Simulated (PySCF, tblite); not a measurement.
# C₄H₄S₂: tautomers, NMR shifts, part 2 of 4

tblite 0.8.0 and PySCF 2.14.0. Atoms count from 0. The steps go on from the part before.

## 11. Single point (C4H4S2): wB97X-D3(BJ)/def2-TZVP in chloroform

Geometry: PBE0-D3(BJ)/def2-SVP.

Job settings and geometry (Å):

```
{"job": {"kind": "sp", "xc": "wB97X", "basis": "def2-TZVP", "d3": "d3bj", "grid": 2, "solvent": "chloroform"}, "charge": 0, "multiplicity": 1}
S      2.653594     0.190608    -0.518661
C      0.917266     0.169737    -0.250782
C      0.158892    -0.884623     0.201971
C     -1.231265    -0.592128     0.224360
C     -1.508177     0.677841    -0.213844
S     -0.086060     1.518104    -0.671287
H      2.993161     0.926408     0.566267
H      0.602284    -1.832443     0.509214
H     -1.998672    -1.291863     0.557966
H     -2.481226     1.162844    -0.286831
```

Log:

```text
final grid: 89816 points
cycle   1  E = -951.3840002805  dE = -3.304e-04  |g| = 1.011e-02  |ddm| = 1.174e-01
cycle   2  E = -951.3840323156  dE = -3.204e-05  |g| = 6.705e-03  |ddm| = 4.225e-02
cycle   3  E = -951.3840438088  dE = -1.149e-05  |g| = 2.191e-03  |ddm| = 9.096e-03
cycle   4  E = -951.3840456801  dE = -1.871e-06  |g| = 9.115e-04  |ddm| = 8.616e-03
cycle   5  E = -951.3840460297  dE = -3.496e-07  |g| = 1.752e-04  |ddm| = 4.278e-03
cycle   6  E = -951.3840460455  dE = -1.577e-08  |g| = 7.475e-05  |ddm| = 7.932e-04
cycle   7  E = -951.3840460491  dE = -3.570e-09  |g| = 3.171e-05  |ddm| = 2.256e-04
converged SCF energy = -951.3840460491
```

Run time: 10 s. Hardware: 1 thread of Arm Neoverse V2, shared host; peak memory 0.81 GiB.

## 12. Geometry optimisation with GFN2-xTB

This step treats C₄H₄S₂, `S=C1CC=CS1`.

Job settings and geometry (Å):

```
{"job": {"kind": "relax", "xc": "GFN2-xTB", "basis": "xTB"}, "charge": 0, "multiplicity": 1}
S     -2.753700    -1.020700    -0.316400
C     -1.155900    -0.670000    -0.189300
C     -0.580400     0.707900     0.071800
C      0.890900     0.572600     0.113300
C      1.369500    -0.684400    -0.006400
S      0.136900    -1.875200    -0.272300
H     -0.982800     1.126300     0.998900
H     -0.867400     1.386200    -0.751900
H      1.545500     1.407800     0.295100
H      2.415300    -0.941200     0.012200
```

Log:

```text
step      E/eV     max force
  0    -464.10287    1.536
  1    -464.13359    1.115
  2    -464.14729    0.265
  3    -464.15300    0.210
  4    -464.15815    0.151
  5    -464.15973    0.132
  6    -464.16197    0.117
  7    -464.16285    0.109
  8    -464.16341    0.060
  9    -464.16363    0.038
 10    -464.16372    0.020
 11    -464.16375    0.013
 12    -464.16376    0.009
```

Along the way:

```csv
step,energy from step 0 (eV),largest force (eV/Å)
0,0.0000,1.5364
1,-0.0307,1.1147
2,-0.0444,0.2646
3,-0.0501,0.2102
4,-0.0553,0.1510
5,-0.0569,0.1320
6,-0.0591,0.1169
7,-0.0600,0.1089
8,-0.0605,0.0603
9,-0.0608,0.0385
10,-0.0609,0.0204
11,-0.0609,0.0131
12,-0.0609,0.0092
```

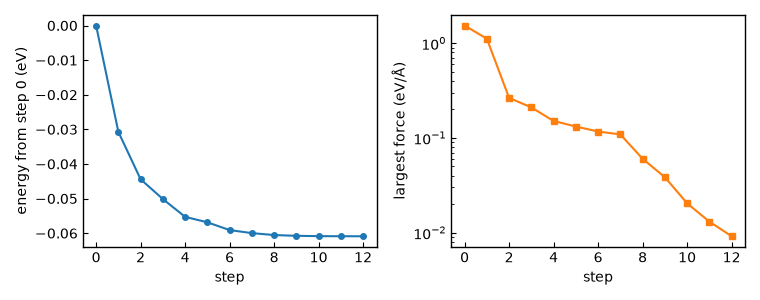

Energy and largest force along the relaxation.

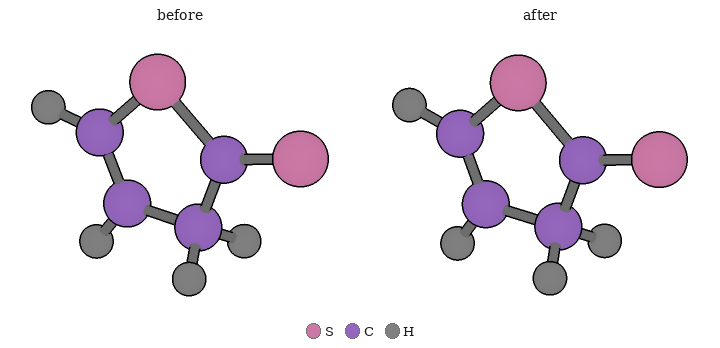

Before and after, at one scale.

Close pairs (by a distance rule), those that changed most:

```csv
bond,before (Å),after (Å),change (Å)
C3–C4,1.350,1.326,-0.024
C1–S5,1.769,1.748,-0.022
C4–S5,1.734,1.755,+0.021
C1–C2,1.516,1.498,-0.018
S0–C1,1.641,1.624,-0.017
C2–H7,1.105,1.095,-0.010
C2–C3,1.478,1.487,+0.009
C4–H9,1.077,1.073,-0.004
```

The end geometry stands in the next job.

## 13. Infrared spectrum with GFN2-xTB

Job settings and geometry (Å):

```
{"job": {"kind": "ir", "xc": "GFN2-xTB", "basis": "xTB"}, "charge": 0, "multiplicity": 1}
S     -2.725137    -1.003822    -0.318262
C     -1.142586    -0.668670    -0.174662
C     -0.572571     0.696524     0.060204
C      0.907981     0.576051     0.133789
C      1.373364    -0.656860    -0.014919
S      0.127112    -1.865895    -0.269825
H     -0.988937     1.112926     0.983235
H     -0.883332     1.369330    -0.745540
H      1.528459     1.439608     0.297554
H      2.393413    -0.989884     0.003370
```

Log:

```text
mode    cm-1     km/mol
  1     116.8      3.13
  2     263.3      1.85
  3     353.2      2.75
  4     406.9      1.59
  5     422.6      1.73
  6     617.2     24.22
  7     669.0      1.92
  8     709.3     30.01
  9     789.6     11.48
 10     839.8      0.40
 11     880.0      0.22
 12     975.0     87.46
 13    1027.7     17.53
 14    1078.0      0.27
 15    1089.2      8.65
 16    1172.3     33.11
 17    1236.3     36.58
 18    1279.9     39.78
 19    1394.7     25.25
 20    1634.4      4.50
 21    2925.2      0.61
 22    2955.6      0.87
 23    3119.8      6.53
 24    3151.7      5.60
ZPE 174.102  H(298)-E 191.618  G(298)-E 95.041 kJ/mol  S 323.92 J/(mol K)
```

The strongest bands and the atoms that carry them (share of the mass-weighted mode):

```csv
cm⁻¹,km/mol,atoms
617,24.2,"S5 40 %, C2 24 %, C1 14 %, S0 10 %"
709,30.0,"H8 45 %, H9 24 %"
975,87.5,"C1 42 %, C2 31 %, H8 13 %"
1028,17.5,"H9 27 %, C2 20 %, C3 18 %"
1172,33.1,"C1 51 %, H6 14 %, H7 14 %"
1236,36.6,"H8 31 %, H9 20 %, C3 18 %, C4 14 %"
1280,39.8,"C2 40 %, C1 18 %, H7 15 %, H6 15 %"
1395,25.2,"H6 46 %, H7 46 %"
```

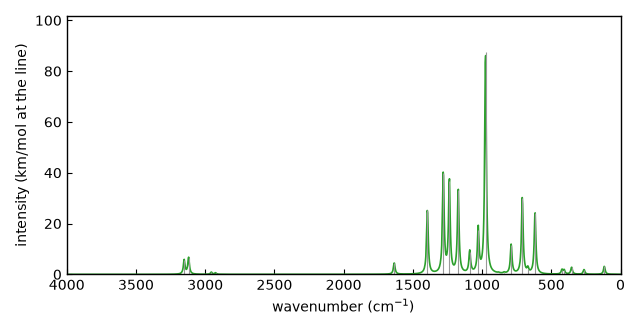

The infrared spectrum from these modes, unscaled. Lines are broadened to a width of 14 cm⁻¹ (Lorentzian).

## 14. Geometry optimisation at PBE0-D3(BJ)/def2-SVP

This step treats C₄H₄S₂, `S=C1CC=CS1`.

Settings changed since step 13:

```diff
@@ -1,2 +1,2 @@
-{"job": {"kind": "ir", "xc": "GFN2-xTB", "basis": "xTB"}, "charge": 0, "multiplicity": 1}
+{"job": {"xc": "PBE0", "basis": "def2-SVP", "d3": "d3bj", "grid": 1, "kind": "geom"}, "charge": 0, "multiplicity": 1}
 S     -2.725137    -1.003822    -0.318262
```

Log:

```text
step   0  E = -950.37340110  max force = 0.013457
step   1  E = -950.37464820  max force = 0.002312
step   2  E = -950.37466724  max force = 0.000241
step   3  E = -950.37466818  max force = 0.000073
optimisation converged
```

Run time: 16 s. Hardware: 1 thread of Arm Neoverse V2, shared host.

Relaxation path:

```csv
step,energy from step 0 (eV),largest force component (eV/Å)
0,0.0000,0.6920
1,-0.0339,0.1189
2,-0.0345,0.0124
3,-0.0345,0.0038
```

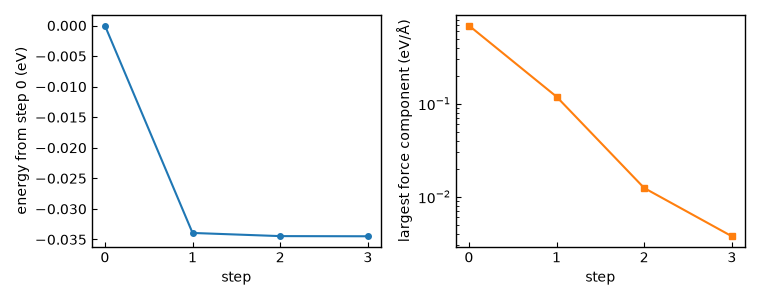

Energy and force, step by step.

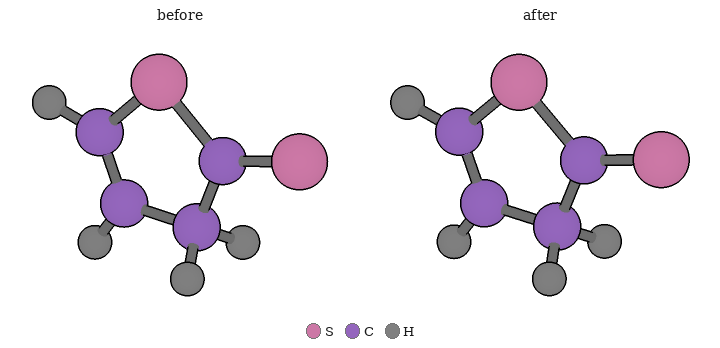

Before and after, at one scale.

Close pairs (by a distance rule), those that changed most:

```csv
bond,before (Å),after (Å),change (Å)
C4–H9,1.073,1.091,+0.018
C1–C2,1.498,1.514,+0.016
C3–H8,1.076,1.092,+0.016
C3–C4,1.326,1.338,+0.011
C2–H6,1.095,1.105,+0.010
C2–H7,1.095,1.104,+0.010
C4–S5,1.755,1.761,+0.006
C1–S5,1.748,1.753,+0.005
```

The final coordinates are the input of the step that follows.

```csv
at the end point,value
point group (found at 0.08 Å tolerance),Cs
"rotational constants (GHz, main isotopes)","4.960, 1.926, 1.399"
dipole moment (D),3.64
```

## 15. Harmonic vibrations (C₄H₄S₂, S=C1CC=CS1): PBE0-D3(BJ)/def2-SVP

Job settings and geometry (Å):

```
{"job": {"xc": "PBE0", "basis": "def2-SVP", "d3": "d3bj", "grid": 2, "kind": "hessian"}, "charge": 0, "multiplicity": 1}
S     -2.742503    -1.030287    -0.336619
C     -1.162916    -0.675603    -0.176592
C     -0.568997     0.698192     0.052007
C      0.915091     0.585353     0.135699
C      1.379419    -0.661702    -0.000087
S      0.120383    -1.867771    -0.245804
H     -1.011311     1.124610     0.969951
H     -0.897069     1.365869    -0.764267
H      1.560806     1.451060     0.295168
H      2.421957    -0.982631     0.026496
```

Log:

```text
coarse grid: 10072 points
cycle   1  E = -950.2352237277  dE =  8.983e-01  |g| = 3.596e-01  |ddm| = 3.744e+00
cycle   2  E = -950.1234524999  dE =  1.118e-01  |g| = 7.193e-01  |ddm| = 1.767e+00
cycle   3  E = -950.2769794534  dE = -1.535e-01  |g| = 9.256e-02  |ddm| = 1.276e+00
cycle   4  E = -950.2790645186  dE = -2.085e-03  |g| = 3.335e-02  |ddm| = 1.452e-01
cycle   5  E = -950.2792895935  dE = -2.251e-04  |g| = 1.675e-02  |ddm| = 6.469e-02
cycle   6  E = -950.2793736709  dE = -8.408e-05  |g| = 3.875e-03  |ddm| = 2.656e-02
cycle   7  E = -950.2793773713  dE = -3.700e-06  |g| = 1.054e-03  |ddm| = 5.247e-03
final grid: 89816 points
cycle   8  E = -950.3746750751  dE = -3.681e-06  |g| = 1.044e-02  |ddm| = 3.017e-02
cycle   9  E = -950.3746095246  dE =  6.555e-05  |g| = 1.839e-02  |ddm| = 3.628e-02
cycle  10  E = -950.3747031513  dE = -9.363e-05  |g| = 2.594e-03  |ddm| = 2.731e-02
cycle  11  E = -950.3747050638  dE = -1.913e-06  |g| = 3.134e-04  |ddm| = 4.182e-03
cycle  12  E = -950.3747050928  dE = -2.900e-08  |g| = 3.840e-05  |ddm| = 5.221e-04
cycle  13  E = -950.3747050932  dE = -3.688e-10  |g| = 1.598e-05  |ddm| = 6.996e-05
cycle  14  E = -950.3747050932  dE = -6.298e-11  |g| = 5.193e-06  |ddm| = 2.670e-05
converged SCF energy = -950.3747050932

mode    cm-1
  1     115.9
  2     283.2
  3     378.8
  4     451.5
  5     464.2
  6     623.7
  7     668.7
  8     697.2
  9     812.6
 10     885.0
 11     944.7
 12     979.2
 13    1042.2
 14    1104.2
 15    1141.4
 16    1198.5
 17    1310.1
 18    1345.7
 19    1382.8
 20    1676.4
 21    3062.9
 22    3105.2
 23    3231.1
 24    3259.1
ZPE 180.422  H(298)-E 197.479  G(298)-E 101.650 kJ/mol  S 321.41 J/(mol K)
```

Run time: 2.4 min. Hardware: 1 thread of Arm Neoverse V2, shared host; peak memory 1.7 GiB.

Zero-point energy 180.42 kJ/mol (xTB gave 174.10).

## 16. Single point (C4H4S2, S=C1CC=CS1): wB97X-D3(BJ)/def2-TZVP

Geometry: PBE0-D3(BJ)/def2-SVP.

Settings changed since step 15:

```diff
@@ -1,2 +1,2 @@
-{"job": {"xc": "PBE0", "basis": "def2-SVP", "d3": "d3bj", "grid": 2, "kind": "hessian"}, "charge": 0, "multiplicity": 1}
+{"job": {"kind": "sp", "xc": "wB97X", "basis": "def2-TZVP", "d3": "d3bj", "grid": 2}, "charge": 0, "multiplicity": 1}
 S     -2.742503    -1.030287    -0.336619
```

Log:

```text
coarse grid: 10072 points
cycle   1  E = -951.2758137097  dE =  1.212e+00  |g| = 5.201e-01  |ddm| = 2.675e+00
cycle   2  E = -951.2566144376  dE =  1.920e-02  |g| = 6.884e-01  |ddm| = 9.906e-01
cycle   3  E = -951.3674863665  dE = -1.109e-01  |g| = 4.752e-02  |ddm| = 4.604e-01
cycle   4  E = -951.3685324187  dE = -1.046e-03  |g| = 2.456e-02  |ddm| = 1.166e-01
cycle   5  E = -951.3687953072  dE = -2.629e-04  |g| = 1.237e-02  |ddm| = 4.513e-02
cycle   6  E = -951.3688702472  dE = -7.494e-05  |g| = 4.331e-03  |ddm| = 2.540e-02
cycle   7  E = -951.3688892034  dE = -1.896e-05  |g| = 2.169e-03  |ddm| = 1.629e-02
cycle   8  E = -951.3688939575  dE = -4.754e-06  |g| = 7.780e-04  |ddm| = 9.696e-03
final grid: 89816 points
cycle   9  E = -951.3649224243  dE = -3.412e-05  |g| = 3.717e-03  |ddm| = 3.381e-02
cycle  10  E = -951.3649226108  dE = -1.865e-07  |g| = 3.776e-03  |ddm| = 4.960e-03
cycle  11  E = -951.3649257900  dE = -3.179e-06  |g| = 4.607e-04  |ddm| = 2.550e-03
cycle  12  E = -951.3649258529  dE = -6.283e-08  |g| = 2.530e-04  |ddm| = 6.436e-04
cycle  13  E = -951.3649258769  dE = -2.398e-08  |g| = 6.330e-05  |ddm| = 4.052e-04
cycle  14  E = -951.3649258811  dE = -4.258e-09  |g| = 3.011e-05  |ddm| = 2.014e-04
converged SCF energy = -951.3649258811
```

Run time: 11 s. Hardware: 1 thread of Arm Neoverse V2, shared host; peak memory 0.77 GiB.

## 17. Single point (C₄H₄S₂, S=C1CC=CS1): wB97X-D3(BJ)/def2-TZVP in toluene

Geometry: PBE0-D3(BJ)/def2-SVP.

Settings changed since step 16:

```diff
@@ -1,2 +1,2 @@
-{"job": {"kind": "sp", "xc": "wB97X", "basis": "def2-TZVP", "d3": "d3bj", "grid": 2}, "charge": 0, "multiplicity": 1}
+{"job": {"kind": "sp", "xc": "wB97X", "basis": "def2-TZVP", "d3": "d3bj", "grid": 2, "solvent": "toluene"}, "charge": 0, "multiplicity": 1}
 S     -2.742503    -1.030287    -0.336619
```

Log:

```text
final grid: 89816 points
cycle   1  E = -951.3687988205  dE = -3.751e-04  |g| = 1.302e-02  |ddm| = 8.873e-02
cycle   2  E = -951.3688396370  dE = -4.082e-05  |g| = 1.006e-02  |ddm| = 3.838e-02
cycle   3  E = -951.3688662502  dE = -2.661e-05  |g| = 2.882e-03  |ddm| = 1.039e-02
cycle   4  E = -951.3688706916  dE = -4.441e-06  |g| = 1.284e-03  |ddm| = 7.739e-03
cycle   5  E = -951.3688720028  dE = -1.311e-06  |g| = 5.153e-04  |ddm| = 4.653e-03
cycle   6  E = -951.3688722837  dE = -2.809e-07  |g| = 1.987e-04  |ddm| = 1.940e-03
cycle   7  E = -951.3688723372  dE = -5.342e-08  |g| = 6.941e-05  |ddm| = 1.124e-03
cycle   8  E = -951.3688723428  dE = -5.657e-09  |g| = 1.832e-05  |ddm| = 4.773e-04
converged SCF energy = -951.3688723428
```

It took 9.9 s on 1 thread of Arm Neoverse V2, shared host; peak memory 0.79 GiB.

## 18. Single point (C₄H₄S₂, S=C1CC=CS1): wB97X-D3(BJ)/def2-TZVP in dichloromethane

Geometry: PBE0-D3(BJ)/def2-SVP.

Settings changed since step 17:

```diff
@@ -1,2 +1,2 @@
-{"job": {"kind": "sp", "xc": "wB97X", "basis": "def2-TZVP", "d3": "d3bj", "grid": 2, "solvent": "toluene"}, "charge": 0, "multiplicity": 1}
+{"job": {"kind": "sp", "xc": "wB97X", "basis": "def2-TZVP", "d3": "d3bj", "grid": 2, "solvent": "dichloromethane"}, "charge": 0, "multiplicity": 1}
 S     -2.742503    -1.030287    -0.336619
```

Log:

```text
final grid: 89816 points
cycle   1  E = -951.3720176489  dE = -1.148e-03  |g| = 2.092e-02  |ddm| = 1.488e-01
cycle   2  E = -951.3721836765  dE = -1.660e-04  |g| = 1.403e-02  |ddm| = 6.853e-02
cycle   3  E = -951.3722460124  dE = -6.234e-05  |g| = 5.619e-03  |ddm| = 1.937e-02
cycle   4  E = -951.3722678009  dE = -2.179e-05  |g| = 2.399e-03  |ddm| = 1.983e-02
cycle   5  E = -951.3722728274  dE = -5.026e-06  |g| = 9.387e-04  |ddm| = 9.044e-03
cycle   6  E = -951.3722739694  dE = -1.142e-06  |g| = 3.853e-04  |ddm| = 3.894e-03
cycle   7  E = -951.3722742070  dE = -2.376e-07  |g| = 1.259e-04  |ddm| = 2.394e-03
cycle   8  E = -951.3722742259  dE = -1.891e-08  |g| = 3.222e-05  |ddm| = 7.974e-04
cycle   9  E = -951.3722742270  dE = -1.151e-09  |g| = 1.518e-05  |ddm| = 1.633e-04
converged SCF energy = -951.3722742270
```

It took 11 s on 1 thread of Arm Neoverse V2, shared host; peak memory 0.79 GiB.

## 19. Single point (C₄H₄S₂, S=C1CC=CS1): wB97X-D3(BJ)/def2-TZVP in chloroform

Geometry: PBE0-D3(BJ)/def2-SVP.

Settings changed since step 18:

```diff
@@ -1,2 +1,2 @@
-{"job": {"kind": "sp", "xc": "wB97X", "basis": "def2-TZVP", "d3": "d3bj", "grid": 2, "solvent": "dichloromethane"}, "charge": 0, "multiplicity": 1}
+{"job": {"kind": "sp", "xc": "wB97X", "basis": "def2-TZVP", "d3": "d3bj", "grid": 2, "solvent": "chloroform"}, "charge": 0, "multiplicity": 1}
 S     -2.742503    -1.030287    -0.336619
```

Log:

```text
final grid: 89816 points
cycle   1  E = -951.3708452870  dE = -8.276e-04  |g| = 1.820e-02  |ddm| = 1.280e-01
cycle   2  E = -951.3709536267  dE = -1.083e-04  |g| = 1.283e-02  |ddm| = 5.767e-02
cycle   3  E = -951.3710014774  dE = -4.785e-05  |g| = 4.567e-03  |ddm| = 1.583e-02
cycle   4  E = -951.3710146703  dE = -1.319e-05  |g| = 1.993e-03  |ddm| = 1.475e-02
cycle   5  E = -951.3710180183  dE = -3.348e-06  |g| = 7.809e-04  |ddm| = 7.413e-03
cycle   6  E = -951.3710187521  dE = -7.338e-07  |g| = 3.139e-04  |ddm| = 3.112e-03
cycle   7  E = -951.3710189010  dE = -1.489e-07  |g| = 1.051e-04  |ddm| = 1.893e-03
cycle   8  E = -951.3710189141  dE = -1.310e-08  |g| = 2.664e-05  |ddm| = 6.886e-04
cycle   9  E = -951.3710189148  dE = -7.196e-10  |g| = 1.364e-05  |ddm| = 1.269e-04
converged SCF energy = -951.3710189148
```

Run time: 11 s. Hardware: 1 thread of Arm Neoverse V2, shared host; peak memory 0.79 GiB.

## 20. Tautomers: wB97X-D3(BJ)/def2-TZVP

This step combines the energies above: geometries from PBE0-D3(BJ)/def2-SVP, zero-point and thermal terms from PBE0-D3(BJ)/def2-SVP.

Job settings and geometry (Å):

```
{"job": {"kind": "ta", "tautomers": ["S=C1CC=CS1"], "geom": {"xc": "PBE0", "basis": "def2-SVP", "d3": "d3bj", "grid": 1}, "hess": 1, "level": {"xc": "wB97X", "basis": "def2-TZVP", "d3": "d3bj", "solvents": ["toluene", "dichloromethane", "chloroform"]}}, "charge": 0, "multiplicity": 1}
S      2.653594     0.190608    -0.518661
C      0.917266     0.169737    -0.250782
C      0.158892    -0.884623     0.201971
C     -1.231265    -0.592128     0.224360
C     -1.508177     0.677841    -0.213844
S     -0.086060     1.518104    -0.671287
H      2.993161     0.926408     0.566267
H      0.602284    -1.832443     0.509214
H     -1.998672    -1.291863     0.557966
H     -2.481226     1.162844    -0.286831
```

Output (the driver's rows laid out field by field):

```text
tautomers, wB97X-D3(BJ)/def2-TZVP // PBE0-D3(BJ)/def2-SVP

row 1
  formula                 C4H4S2
  charge                  0
  multiplicity            1
  smiles                  Sc1cccs1
  kept                    yes
  pieces                  1
  point_group             C1
  electronic              0.0
  enthalpy                0.0
  free_energy             0.0
  solution                toluene 0.0, dichloromethane 0.0, chloroform 0.0
  share_gas               1.0
  share_solution          toluene 1.0, dichloromethane 1.0, chloroform 1.0

row 2
  formula                 C4H4S2
  charge                  0
  multiplicity            1
  smiles                  S=C1CC=CS1
  kept                    yes
  pieces                  1
  point_group             Cs
  electronic              39.27
  enthalpy                44.23
  free_energy             45.77
  solution                toluene 42.47, dichloromethane 39.69, chloroform 40.71
  share_gas               9.582e-09
  share_solution          toluene 3.627e-08, dichloromethane 1.113e-07, chloroform 7.378e-08
```

Wall time 11 min (1 thread of Arm Neoverse V2, shared host); peak memory 0.79 GiB.

Energies above the first form (kJ/mol, gas phase, 298 K for the thermal columns):

```csv
no.,tautomer,electronic,enthalpy,free energy
form 0,Sc1cccs1,0.0,0.0,0.0
form 1,S=C1CC=CS1,39.3,44.2,45.8
```

Free energies in a continuum (kJ/mol, same sign): chloroform: form 0 0.0, form 1 40.7; dichloromethane: form 0 0.0, form 1 39.7; toluene: form 0 0.0, form 1 42.5.

Shares at 298 K in the gas phase: 0: 100 %, 1: 0 %.

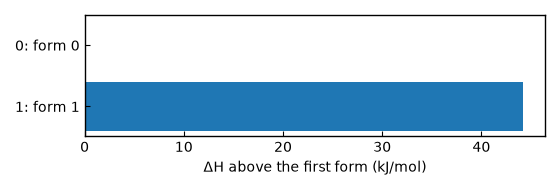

Energies above the first form, as enthalpies.

(Part 2 of 4 ends here.)
